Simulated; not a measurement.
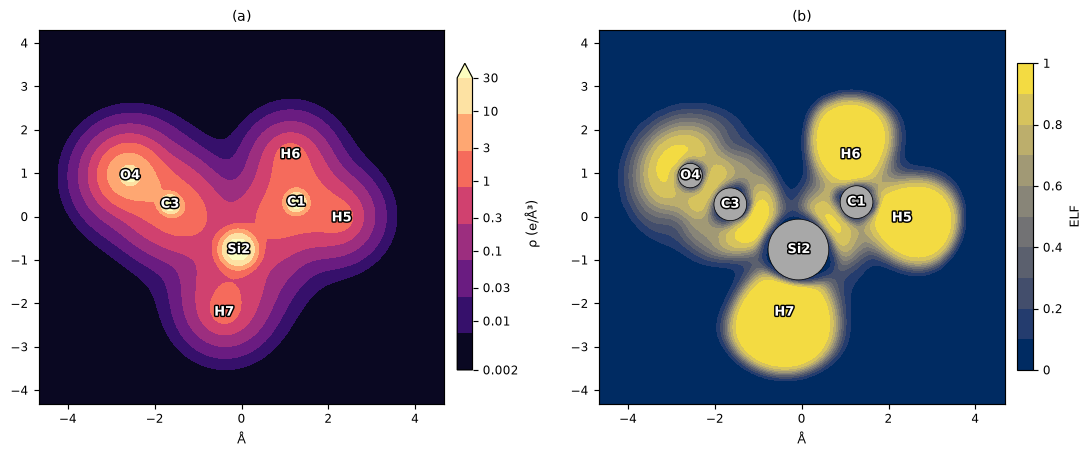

Figure 1: C$_{2}$H$_{3}$OSi (charge +1). (a) electron density; (b) ELF on the molecular plane. Grey discs cover the atomic cores in the ELF map.

Level of theory: RKS PBE-D4/def2-SVP.

```csv
atom,x (Å),y (Å),z (Å)
C,-0.6597,1.0672,-0.3636
Si,0.5671,0.1851,0.4746
C,0.3462,-1.6330,0.0328
O,0.1825,-2.7213,-0.2570
H,-0.7488,2.1649,-0.2712
H,-1.3945,0.5675,-1.0183
H,1.7073,0.3696,1.4026
```

What does the map show?

- Atoms in the plane: C, Si, O and H.
- C–O (1.14 Å): ρ is about 4 e/Å³ halfway; the ELF peaks at about 0.90 between the atoms: a short, multiple covalent bond.
- C–Si (1.73 Å): ρ at the midpoint is about 1.1 e/Å³; the ELF peaks at about 0.90 between the atoms, as expected for a covalent bond.
- C–H (1.10 Å): the density is about 1.9 e/Å³ at the midpoint; the ELF climbs to about 1 towards the hydrogen, as it does in any bond to H (a covalent bond by its length).
- C–Si (1.88 Å): ρ at the midpoint is about 0.8 e/Å³; the ELF peaks at about 1 between the atoms (a covalent bond).
- Si–H (1.48 Å): the density is about 0.8 e/Å³ at the midpoint; the ELF climbs to about 1 towards the hydrogen.
- The ELF also peaks beside O4, away from the bonds: lone-pair regions.

Run time: the PBE-D4/def2-SVP relaxation behind this (7 atoms in its input) took 27 s (wall time) on one thread (processor not recorded). The command was `dft run input.yaml --threads 1 --pin off --max-ram 2048MiB --backend cpu --events-out ev --progress --plain --runs-dir out`. The program was a development build.
